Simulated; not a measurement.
**B₂H₆OSi (SMILES BOB[SiH3]): density, localisation and related maps**

```xyz
10

B    -0.6300    1.4865   -1.1145
O     0.6628    1.1277   -0.7123
B     0.5721   -0.3176   -0.5321
Si    0.3640   -1.0522    1.2470
H    -0.9516    1.5783   -2.2925
H    -1.4739    1.8800   -0.3185
H     0.8647   -1.0442   -1.4169
H     0.3732   -2.5137    1.1730
H    -1.0280   -0.6155    1.7719
H     1.3299   -0.5805    2.1978
```

The fields and orbitals are those of the mean-field reference, not of the correlated method.

All numbers below come from SCF PBE-QIDH, Gaussian basis.

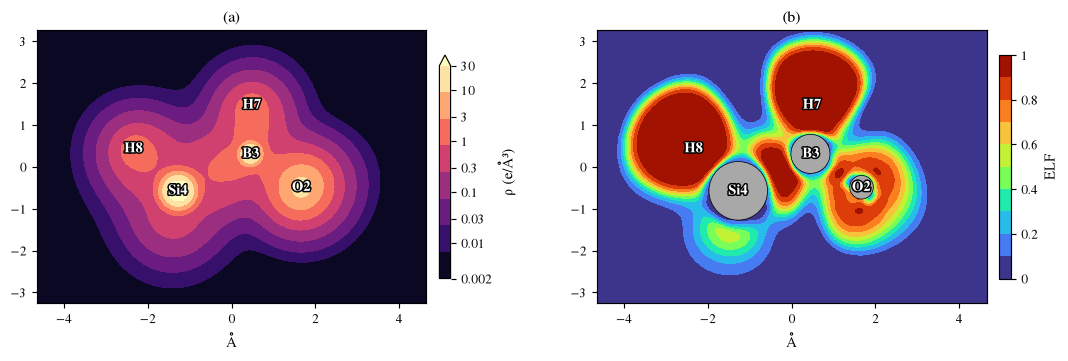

Figure 1. (a) total electron density; (b) electron localisation function on the plane of atoms B3, Si4 and H8. Grey discs cover the atomic cores in the ELF map.

**Read the bonding off the picture.**

The plane passes through O, B, Si and H nuclei.
Si–B (1.94 Å): the density is about 0.9 e/Å³ at the midpoint; the ELF peaks at about 1 between the atoms: a shared electron pair.
B–H (1.18 Å): ρ is about 1.3 e/Å³ halfway; the ELF climbs to about 1 towards the hydrogen, as it does in any bond to H: a covalent bond by its length.
B–O (1.46 Å): ρ is about 1.6 e/Å³ halfway; the ELF peaks at about 0.95 between the atoms, as expected for a shared but strongly polarised pair.
Si–H (1.46 Å): the density is about 0.77 e/Å³ at the midpoint; the ELF climbs to about 1 towards the hydrogen.
The ELF also peaks beside O2, away from the bonds: lone-pair regions.

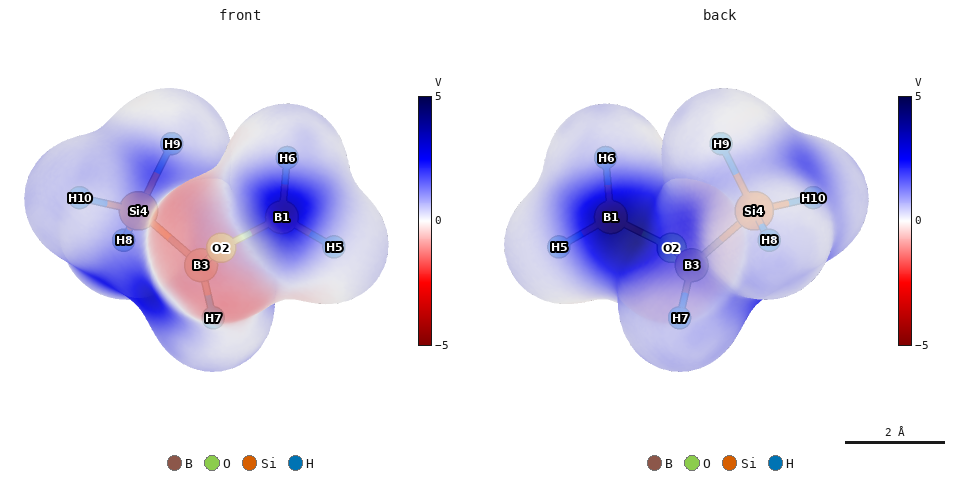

Figure 2. The molecular electrostatic potential painted on the density surface at 0.004 e/bohr³, seen from the front and from behind; red is negative and blue positive.

**Where is the surface potential most negative and most positive?**

The most negative region (about −1.0 V) lies over O2, the most positive (about +4.1 V) over B1 and B3. O2 is a likely acceptor of a hydrogen bond.

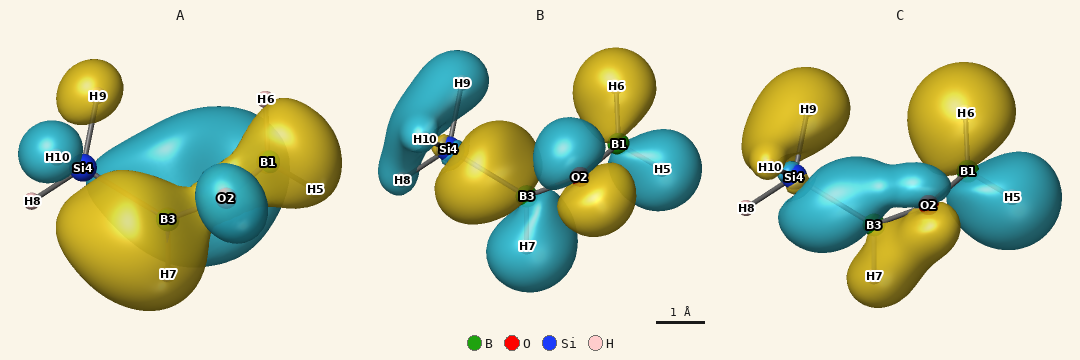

Figure 3. Three frontier orbitals at ±0.08 Å⁻³ᐟ² (yellow and cyan are the two phases), in no order.

**Which picture is the HOMO−1, the HOMO and the LUMO?**

C is the HOMO−1 (−11.34 eV). By Hirshfeld shares it lies mainly on B1 (about 20 %), H6 (about 15 %), Si4 (about 15 %), H5 (about 15 %), B3 (about 15 %) and O2 (about 10 %). B is the HOMO (−9.65 eV). It lies mainly on O2 (about 30 %), Si4 (about 20 %), B3 (about 20 %), H7 (about 10 %) and B1 (about 10 %). A is the LUMO (−0.74 eV). It lies mainly on B3 (about 40 %), B1 (about 20 %), Si4 (about 15 %) and O2 (about 10 %).

**What is the HOMO–LUMO gap?**

8.91 eV between the orbital energies.

Time and hardware: the run behind this (10 atoms in its input) took 4 s of wall time on one thread of Arm Neoverse V2. The host was shared with other jobs. The program was a development build.
